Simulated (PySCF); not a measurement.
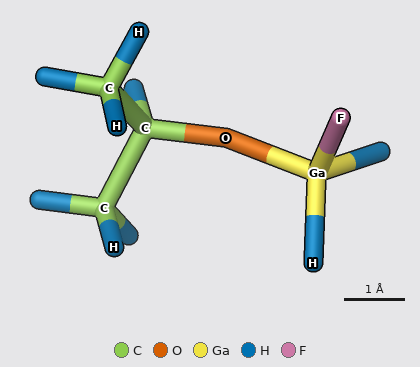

*The starting structure (stick view, seen at a tilt). Sticks mark near contacts.*

Bond lengths as drawn: C–C 1.53 to 1.54 Å, C–H 1.09 to 1.11 Å, C–O 1.38 Å, F–Ga 1.81 Å, Ga–H 1.55 to 1.57 Å and Ga–O 1.77 Å.

# Geometry relaxation, with input and output: C3H9FGaO (charge −1)

The run: geometry relaxation of C3H9FGaO, charge −1, SMILES CC(C)[O][GaH2-][F]. Method and program: PBE0-D3(BJ)/ma-def2-SVP geometry optimisation, gas phase (PySCF 2.14.0).

What the program printed
```
step   0  E = -2218.74334993  max force = 0.044597
step   1  E = -2218.75209276  max force = 0.016700
step   2  E = -2218.75517593  max force = 0.010467
step   3  E = -2218.75729720  max force = 0.002783
step   4  E = -2218.75708656  max force = 0.003151
step   5  E = -2218.75751202  max force = 0.002259
step   6  E = -2218.75753690  max force = 0.002123
step   7  E = -2218.75763258  max force = 0.000667
step   8  E = -2218.75764829  max force = 0.000202
step   9  E = -2218.75766602  max force = 0.000383
step  10  E = -2218.75768652  max force = 0.001651
step  11  E = -2218.75772088  max force = 0.000460
step  12  E = -2218.75771934  max force = 0.000071
optimisation converged
```

Trajectory as extended XYZ (Å, eV, eV/Å), 7 of the 13 frames kept, from step=0 to step=12
```
15
Properties=species:S:1:pos:R:3:forces:R:3 step=0 energy=-60375.08177
C    -0.8728    0.2314    1.2492    0.1748  -0.4691  -0.5164
C    -0.4593   -0.5531   -0.0040    0.6479   0.6183  -0.1265
C    -1.1435    0.0483   -1.2391    0.3035  -0.4053   0.5219
O     0.9091   -0.5828   -0.1444   -2.2933  -1.0090   0.2302
Ga    2.5464    0.0534   -0.3648    1.2149   0.4945   0.4118
H    -0.4056   -0.2132    2.1255    0.1662  -0.1381   0.3962
H    -0.5188    1.2562    1.1545    0.1189   0.4618   0.0173
H    -1.9557    0.2284    1.3744   -0.4650   0.0452   0.1264
H    -0.8259   -1.5956    0.1118   -0.1148  -0.1258   0.0205
H    -0.8308   -0.4988   -2.1255    0.0993  -0.1868  -0.4003
H    -2.2291    0.0015   -1.1459   -0.4652   0.0318  -0.0318
H    -0.8278    1.0837   -1.3500    0.0933   0.4637  -0.1061
H     2.8289    1.3499    0.4694   -0.0090   0.5980   0.3483
H     3.4659   -1.1583   -0.0597    0.5418  -0.6231   0.1089
F     2.8157    0.5155   -2.0899   -0.0133   0.2438  -1.0004
15
Properties=species:S:1:pos:R:3:forces:R:3 step=2 energy=-60375.40358
C    -0.8104    0.2521    1.2395   -0.0442   0.0445   0.0486
C    -0.4933   -0.5953    0.0041   -0.1280   0.0781  -0.0012
C    -1.0401    0.0702   -1.2602   -0.0598   0.0360  -0.0451
O     0.8342   -0.8914   -0.0949    0.5382  -0.2103   0.0080
Ga    2.4815    0.0106   -0.3221   -0.2488   0.0074  -0.0558
H    -0.4376   -0.2527    2.1467   -0.0127   0.0305  -0.0406
H    -0.3028    1.2300    1.1659   -0.0256  -0.0405   0.0156
H    -1.8977    0.4237    1.3528    0.0666   0.0078   0.0059
H    -1.0495   -1.5610    0.1268   -0.0155   0.1012  -0.0113
H    -0.7958   -0.5449   -2.1413   -0.0005   0.0391   0.0396
H    -2.1378    0.2024   -1.2096    0.0653   0.0169  -0.0187
H    -0.5680    1.0579   -1.4043   -0.0111  -0.0476  -0.0150
H     2.5684    1.3815    0.5312   -0.0603  -0.0977  -0.0543
H     3.5745   -1.1305   -0.0588   -0.0153   0.0795  -0.0306
F     2.5696    0.5146   -2.1140   -0.0482  -0.0448   0.1549
15
Properties=species:S:1:pos:R:3:forces:R:3 step=4 energy=-60375.45557
C    -0.8679    0.2601    1.2382    0.0576  -0.0054   0.0350
C    -0.4890   -0.6132    0.0372   -0.1230  -0.1274   0.0510
C    -0.7891    0.1093   -1.2763   -0.1099  -0.0009   0.0041
O     0.8091   -1.0760    0.1197    0.0644   0.1620  -0.1021
Ga    2.3316   -0.0462   -0.3026    0.0515  -0.0849   0.0702
H    -0.6263   -0.2704    2.1736   -0.0169  -0.0017  -0.0144
H    -0.2874    1.1969    1.2278    0.0080   0.0139   0.0041
H    -1.9435    0.5116    1.2450    0.0069   0.0077  -0.0219
H    -1.1620   -1.5047    0.0732   -0.0129   0.0258  -0.0020
H    -0.5227   -0.5331   -2.1294    0.0087   0.0413   0.0122
H    -1.8600    0.3749   -1.3487    0.0165   0.0024   0.0055
H    -0.1874    1.0287   -1.3645   -0.0149  -0.0396  -0.0283
H     2.3615    1.3368    0.5160   -0.0215   0.0117   0.0137
H     3.5629   -1.0514   -0.1616    0.0401   0.0113   0.0055
F     2.1706    0.4442   -2.0853    0.0454  -0.0161  -0.0326
15
Properties=species:S:1:pos:R:3:forces:R:3 step=6 energy=-60375.46782
C    -0.7574    0.2704    1.2430   -0.0502   0.0079   0.0028
C    -0.5007   -0.6162    0.0209   -0.0682  -0.0487   0.0045
C    -0.9163    0.1009   -1.2657    0.0037  -0.0029  -0.0074
O     0.7945   -1.0858   -0.0227    0.1092   0.0677  -0.0013
Ga    2.3418   -0.0502   -0.3177   -0.0069  -0.0056  -0.0366
H    -0.4680   -0.2648    2.1614   -0.0008  -0.0009   0.0013
H    -0.1517    1.1893    1.1847   -0.0012  -0.0131   0.0024
H    -1.8225    0.5541    1.3223    0.0140   0.0076   0.0078
H    -1.1744   -1.5019    0.1241    0.0000   0.0285   0.0007
H    -0.7144   -0.5423   -2.1353   -0.0074  -0.0074   0.0013
H    -1.9897    0.3629   -1.2548    0.0074   0.0107   0.0003
H    -0.3260    1.0207   -1.4061    0.0064   0.0052  -0.0019
H     2.3035    1.3294    0.5149   -0.0080  -0.0354  -0.0259
H     3.5715   -1.0435   -0.0968    0.0156   0.0040   0.0025
F     2.3098    0.4442   -2.1103   -0.0137  -0.0174   0.0495
15
Properties=species:S:1:pos:R:3:forces:R:3 step=8 energy=-60375.47085
C    -0.7903    0.2607    1.2477    0.0020  -0.0032  -0.0024
C    -0.4958   -0.6175    0.0272    0.0050  -0.0061   0.0104
C    -0.8932    0.0988   -1.2654    0.0013  -0.0049  -0.0003
O     0.8091   -1.0670    0.0121    0.0014   0.0097  -0.0073
Ga    2.3498   -0.0381   -0.3224   -0.0087  -0.0036  -0.0018
H    -0.5204   -0.2782    2.1699   -0.0009  -0.0014   0.0000
H    -0.1866    1.1818    1.2094    0.0038   0.0033  -0.0004
H    -1.8574    0.5405    1.3037   -0.0016   0.0030   0.0000
H    -1.1596   -1.5114    0.1136   -0.0001   0.0026  -0.0002
H    -0.6871   -0.5473   -2.1318   -0.0006  -0.0005  -0.0010
H    -1.9647    0.3684   -1.2656    0.0008   0.0024  -0.0007
H    -0.2955    1.0144   -1.4019    0.0022   0.0024   0.0000
H     2.3138    1.3499    0.4901   -0.0041   0.0057  -0.0003
H     3.5914   -1.0184   -0.1067    0.0001  -0.0013   0.0056
F     2.2862    0.4305   -2.1180   -0.0006  -0.0083  -0.0016
15
Properties=species:S:1:pos:R:3:forces:R:3 step=10 energy=-60375.47189
C    -0.7810    0.3209    1.2493   -0.0229  -0.0175  -0.0053
C    -0.5173   -0.5901    0.0465   -0.0145  -0.0263   0.0127
C    -0.8793    0.1172   -1.2612   -0.0112  -0.0152   0.0158
O     0.7686   -1.0898    0.0527    0.0849   0.0436  -0.0330
Ga    2.3346   -0.1129   -0.3328   -0.0186  -0.0072  -0.0235
H    -0.5407   -0.2162    2.1803    0.0007   0.0003   0.0151
H    -0.1353    1.2121    1.1985    0.0042   0.0103   0.0007
H    -1.8347    0.6485    1.2939   -0.0076   0.0097   0.0040
H    -1.2156   -1.4567    0.1444   -0.0035   0.0167  -0.0007
H    -0.6953   -0.5506   -2.1155    0.0066  -0.0104  -0.0086
H    -1.9395    0.4269   -1.2691   -0.0060   0.0095  -0.0120
H    -0.2485    1.0081   -1.4097    0.0102   0.0132   0.0006
H     2.2930    1.3522    0.3349   -0.0121  -0.0177  -0.0115
H     3.5594   -1.0739    0.0195   -0.0005  -0.0106   0.0034
F     2.3329    0.1716   -2.1694   -0.0097   0.0015   0.0425
15
Properties=species:S:1:pos:R:3:forces:R:3 step=12 energy=-60375.47279
C    -0.7945    0.2916    1.2450   -0.0003  -0.0025   0.0004
C    -0.5043   -0.6064    0.0380    0.0002   0.0023  -0.0021
C    -0.8799    0.0989   -1.2673   -0.0002   0.0008   0.0036
O     0.7944   -1.0729    0.0409    0.0037  -0.0009  -0.0026
Ga    2.3431   -0.0661   -0.3204   -0.0023   0.0010   0.0015
H    -0.5467   -0.2434    2.1755   -0.0005   0.0013   0.0016
H    -0.1692    1.1981    1.2025   -0.0009   0.0014  -0.0006
H    -1.8555    0.5961    1.2863   -0.0018  -0.0002  -0.0012
H    -1.1816   -1.4895    0.1299   -0.0004  -0.0001  -0.0002
H    -0.6792   -0.5618   -2.1238    0.0022  -0.0015  -0.0007
H    -1.9461    0.3883   -1.2788   -0.0012  -0.0006  -0.0023
H    -0.2655    1.0024   -1.4107    0.0000   0.0014  -0.0008
H     2.2883    1.3704    0.4029   -0.0022  -0.0007  -0.0004
H     3.5791   -1.0300   -0.0166    0.0009   0.0003   0.0019
F     2.3176    0.2916   -2.1415    0.0028  -0.0017   0.0016
```

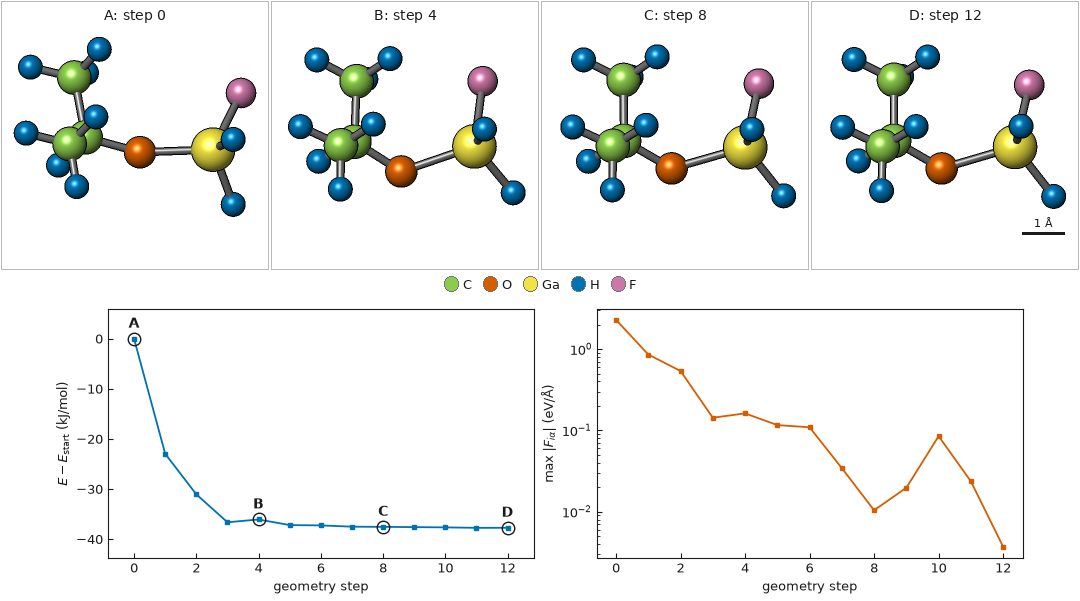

*Frames of the relaxation (ball-and-stick view, seen at a tilt) above the curves, on which the letters mark them (steps are counted from 0).*

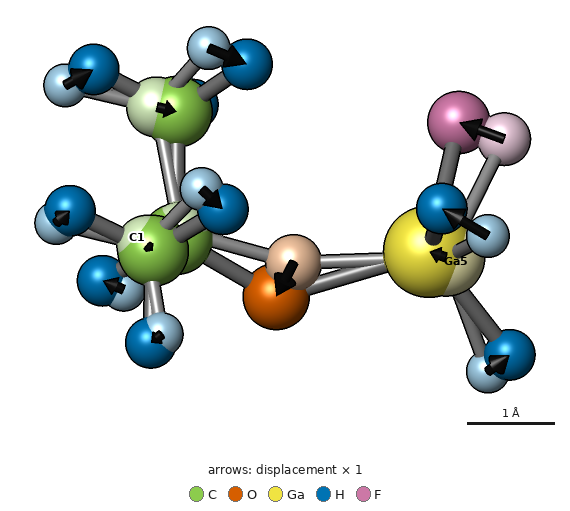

*Start (faint) and end (solid) with the displacements as black arrows, at true length (ball-and-stick view, seen at a tilt). The two geometries are laid on each other by the best rigid fit.*

The largest move after the best rigid fit is that of H13, 0.62 Å. Largest moves by element: H 0.62 Å, F 0.56 Å, O 0.48 Å, C 0.24 Å, Ga 0.21 Å. Distances before and after: O4–Ga5 1.770 → 1.882 Å, Ga5–F15 1.806 → 1.856 Å, Ga5–H14 1.551 → 1.597 Å, Ga5–H13 1.567 → 1.609 Å. Among the angles that change: C2–O4–Ga5 157.6° → 126.4°, O4–Ga5–F15 110.4° → 106.3°, H13–Ga5–H14 115.8° → 118.7°. After 12 geometry steps the energy has fallen by 37.7 kJ/mol. Largest force component: 2.3 eV/Å at the start, 0.0037 eV/Å at the end. (Atoms are counted from 1 in the order of the input.)

The run was set up as follows.

The input
```
{"job": {"xc": "PBE0", "basis": "ma-def2-SVP", "d3": "d3bj", "grid": 1, "kind": "geom"}, "charge": -1, "multiplicity": 1}
C     -0.872767     0.231435     1.249210
C     -0.459266    -0.553126    -0.004039
C     -1.143445     0.048284    -1.239074
O      0.909110    -0.582771    -0.144395
Ga     2.546423     0.053434    -0.364833
H     -0.405579    -0.213150     2.125540
H     -0.518793     1.256243     1.154455
H     -1.955679     0.228415     1.374417
H     -0.825865    -1.595614     0.111756
H     -0.830840    -0.498828    -2.125465
H     -2.229118     0.001466    -1.145898
H     -0.827786     1.083708    -1.350019
H      2.828852     1.349878     0.469403
H      3.465889    -1.158265    -0.059700
F      2.815727     0.515476    -2.089914
```

The first line tells a small driver script what to run in PySCF; the rest is the geometry in Å.

Command:
```bash
OMP_NUM_THREADS=1 python <driver script> task.json out
```

Results in brief

- outcome: converged
- total energy: −2218.757719 hartree
- point group: C1
- hardware: 1 CPU thread, shared host
- wall time: 4.1 min
- peak memory: 0.69 GiB

Hardware: one thread of AMD EPYC 7R43. The machine was shared with other jobs.
